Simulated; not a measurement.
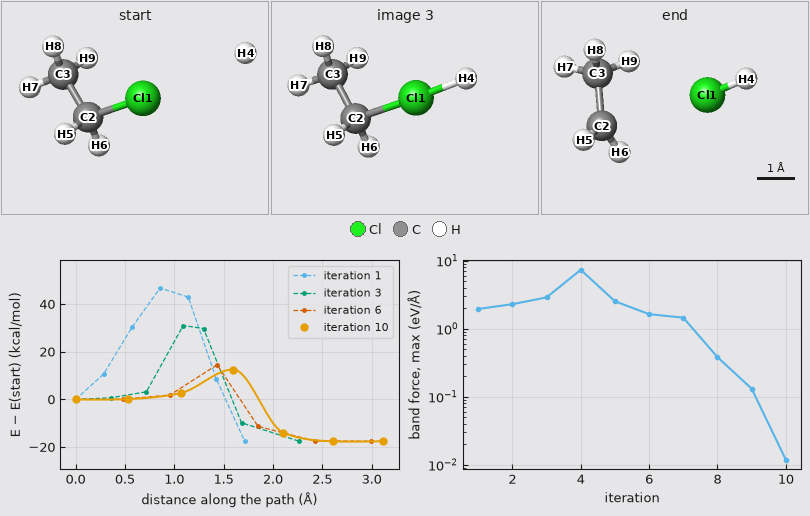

NEB run on C2H6Cl (multiplicity 2), made up at the start of C₂H₅Cl and H. Images are numbered from 0 (start) to 6 (end). The plot follows the band through its iterations. The picture is a ball-and-stick view, seen at a tilt.

All numbers below come from an electronic-structure code, UKS wB97X-V/def2-SVP. Settings: 5 movable images; climbing image.

Question: How did the profile develop, and is the result final?

Answer: The run is converged, with reservations. The band converged in 10 iterations. The largest component of the band force went from 2 to 0.012 eV/Å. The climbing image converged on the top of the path. The largest force component is 0.36 eV/Å at the start and 0.43 eV/Å at the end; unless such forces sit on atoms held in place, that end is no minimum, and the barrier measured from it can be far off. The first iteration put the highest image at 46.8 kcal/mol. The energy climbs by 12.6 kcal/mol to image 3 and then falls by 30.1 kcal/mol, so the end point sits at −17.5 kcal/mol.

Limits of the set-up: the start holds two separate molecules, 3.4 Å apart at their closest, whose relative position is a soft coordinate.

Cost: 3.7 min on 4 threads of Arm Neoverse V2 (shared host).
